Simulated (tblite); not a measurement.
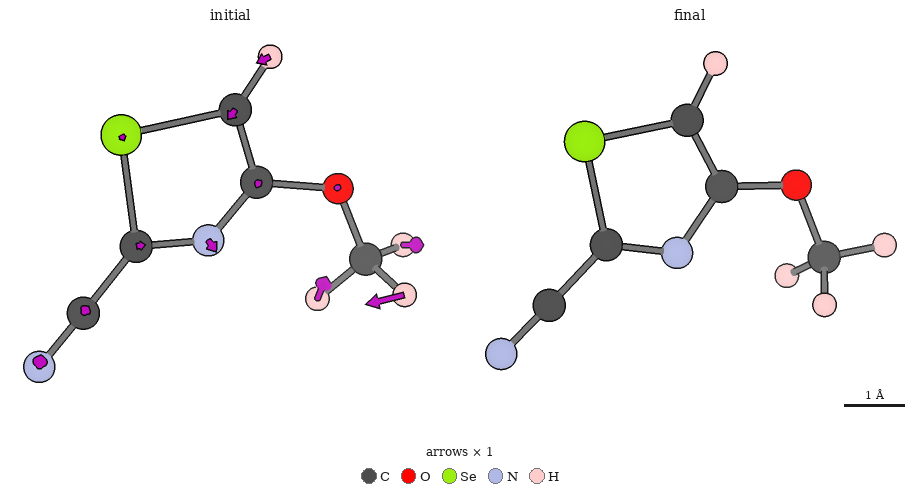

The structure of C₅H₄N₂OSe before (left) and after (right) a relaxation, at one scale. The purple arrows give the displacements, at their true length.

The picture is a ball-and-stick view, seen at a tilt.

Level of theory: GFN2-xTB geometry optimisation, gas phase (tblite 0.8.0). 

Describe what moved and what it gained.

Answer. An H atom moves most after the best rigid fit: 0.69 Å. By element the largest moves are H 0.69 Å, N 0.35 Å, C 0.23 Å, Se 0.12 Å, O 0.10 Å. Some distances before and after: C–Se 2.023 → 1.841 Å, C–Se 2.022 → 1.902 Å, C–O 1.457 → 1.338 Å, C–N 1.271 → 1.345 Å. Among the angles between lasting bonds that change: C–N–C 130.8° → 114.0°, Se–C–N 98.8° → 114.3°, C–C–Se 99.2° → 111.2°. Among other motions, torsion angles change about C–O by about 40°. Over 89 geometry steps the energy falls by 1.504 eV. The run took 0.61 s on 1 thread of Arm Neoverse V1, with other jobs on the host.
